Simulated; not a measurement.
# Calculations on CH4O4

## 1. Relaxation

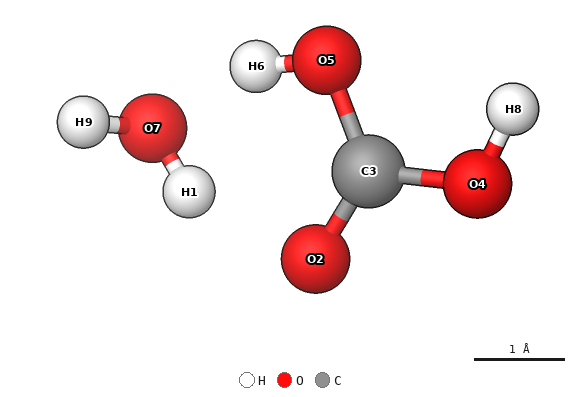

Starting structure of CH$_{4}$O$_{4}$ (started from a transition state, displaced along its imaginary mode). A ball-and-stick model, seen at a tilt.

The calculation used RKS PBE0-D4/def2-TZVP.

Input file:
```yaml
crystal:
  periodic: [false, false, false]
  atoms:
    - {symbol: H, position_ang: [0.605562, -1.355547, -0.029702]}
    - {symbol: O, position_ang: [-0.612836, -0.638513, -0.972230]}
    - {symbol: C, position_ang: [-0.679020, 0.401473, -0.390494]}
    - {symbol: O, position_ang: [-1.556939, 1.305202, -0.815634]}
    - {symbol: O, position_ang: [0.067940, 0.739293, 0.665266]}
    - {symbol: H, position_ang: [0.578556, 0.056548, 0.826427]}
    - {symbol: O, position_ang: [1.107321, -1.310904, 0.642325]}
    - {symbol: H, position_ang: [-1.537977, 2.102559, -0.287873]}
    - {symbol: H, position_ang: [2.027392, -1.300112, 0.361915]}
basis:
  gaussian: {orbitals: def2-TZVP}
hamiltonian: {xc: pbe0, dispersion: d4}
relax: {f_tol: 0.005, max_steps: 200}
```

Launched with:
```bash
dft run in.yaml --threads 4 --pin off --events-out ev --progress --plain --max-ram 9574MiB
```

Q: Where does the relaxation end?

A: The atom that moves furthest after the best rigid fit is H9 (0.28 Å). By element the largest moves are H 0.28 Å, O 0.21 Å, C 0.13 Å. Near-neighbour distances that change, for instance: H6–O7 1.478 → 1.690 Å, H1–O7 0.840 → 0.975 Å, O5–H6 0.868 → 0.994 Å, O2–C3 1.193 → 1.205 Å. Among the angles between lasting bonds that change: O4–C3–O5 116.7° → 112.1°, O2–C3–O4 118.2° → 122.0°, C3–O4–H8 112.2° → 108.6°. After 10 geometry steps the energy has fallen by 1.506 eV. The largest force component goes from 8.6 to 0.00085 eV/Å. The run took 34 s on 4 threads of Arm Neoverse N1 (shared host).

History of the run:

```
step  E − E(0), eV  largest force component, eV/Å
   0        0.0000                         8.6318
   1       -1.4349                         1.1926
   2       -1.4961                         0.1913
   3       -1.4989                         0.1482
   4       -1.5044                         0.1553
   5       -1.5050                         0.1093
   6       -1.5058                         0.0482
   7       -1.5060                         0.0539
   8       -1.5060                         0.0435
   9       -1.5061                         0.0075
  10       -1.5061                         0.0009
```

Final geometry:

```xyz
9

H     0.7014   -1.5324   -0.0477
O    -0.6554   -0.5816   -1.0164
C    -0.7699    0.4747   -0.4471
O    -1.6532    1.3904   -0.8316
O    -0.0641    0.8716    0.6024
H     0.5685    0.1383    0.8285
O     1.2769   -1.3925    0.7271
H    -1.5838    2.1514   -0.2427
H     2.1796   -1.5200    0.4274
```

After the run, drawn alike:

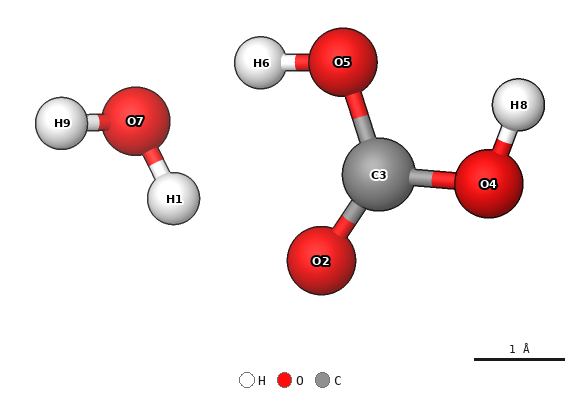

## 2. Relaxation

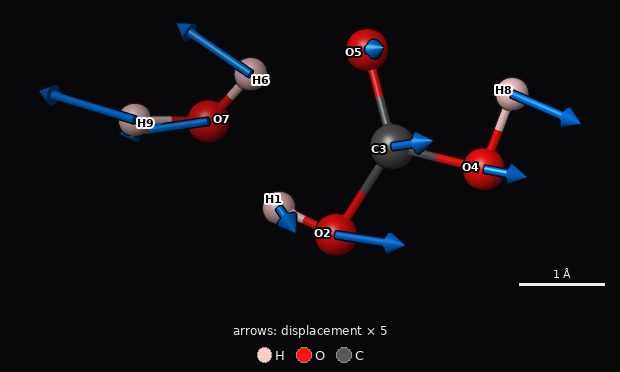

A relaxation of CH4O4 (started from a transition state, displaced along its imaginary mode). The starting structure is drawn; blue arrows show the displacements, 5 times their true length. The two geometries are superimposed by the best rigid fit.

Style: ball-and-stick. Shown at a tilt.

Computed with RKS PBE0-D4/def2-TZVP. Set-up: force threshold 0.005 eV/Å; at most 200 steps.

Q: What did the optimiser do to the structure, and how much energy did it gain?

A: The energy falls by 134.2 kJ/mol in 9 geometry steps. The largest force component goes from 10 to 0.0038 eV/Å. The atom that moves furthest after the best rigid fit is H9 (0.29 Å). Largest moves by element: H 0.29 Å, O 0.24 Å, C 0.12 Å. Near-neighbour distances that change, for instance: H1–O7 1.464 → 1.704 Å, H6–O7 0.845 → 0.974 Å, H1–O2 0.880 → 0.993 Å, O2–C3 1.319 → 1.310 Å. Bond angles that change, for instance: O2–C3–O4 115.7° → 110.4°, C3–O4–H8 102.2° → 106.3°, O4–C3–O5 119.2° → 123.3°. The run took 32 s on 4 threads of Arm Neoverse N1, on a shared host.

## 3. Reaction

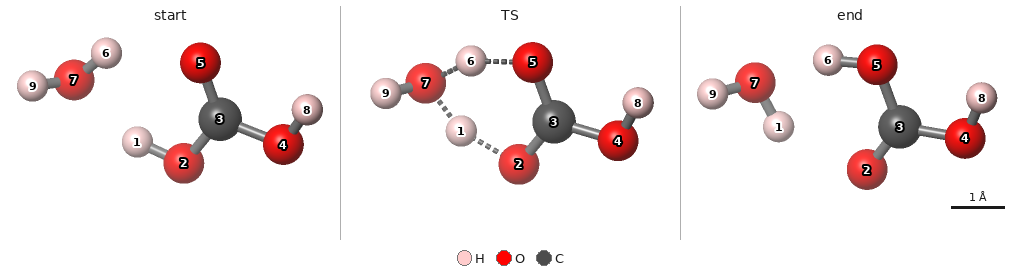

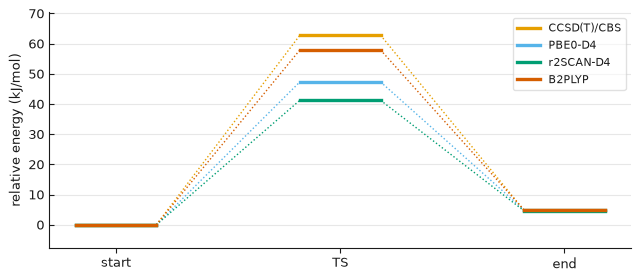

A reaction step of CH4O4, with its energy diagram. Style: ball-and-stick. Shown at a tilt. Dashed sticks mark bonds that form or break.

Stationary points at PBE0-D4/def2-TZVP, single-point energies with CCSD(T)/CBS, PBE0-D4, r2SCAN-D4, B2PLYP (def2-TZVPP where no basis is named). The energies are electronic, without zero-point or thermal terms, and both ends are the minima reached downhill from the saddle, with any fragments still in contact. CCSD(T)/CBS stands for a frozen-core estimate: MP2 correlation extrapolated from def2-TZVPP and def2-QZVPP, CCSD(T) minus MP2 from the smaller set.

Describe the step and its energetics.

Answer. From the start over the saddle to the end, bonds form: H1–O7 (1.70 → 1.15 → 0.98 Å), O5–H6 (1.94 → 1.28 → 0.99 Å). Bonds break: H1–O2 (0.99 → 1.29 → 1.92 Å), H6–O7 (0.97 → 1.16 → 1.69 Å). The saddle has one imaginary mode, 1303i cm⁻¹. With CCSD(T)/CBS the barrier is 62.8 kJ/mol from the start and 58.0 kJ/mol from the end, and the end lies 4.8 kJ/mol above the start.

```csv
level,barrier from the start (kJ/mol),barrier from the end (kJ/mol),the end less the start (kJ/mol)
CCSD(T)/CBS,62.8,58.0,4.8
PBE0-D4,47.3,42.5,4.9
r2SCAN-D4,41.2,36.6,4.6
B2PLYP,57.9,53.0,4.9
```

Against CCSD(T)/CBS, B2PLYP comes closest on the barrier from the start (−4.9 kJ/mol) and r2SCAN-D4 misses most (−21.5 kJ/mol).
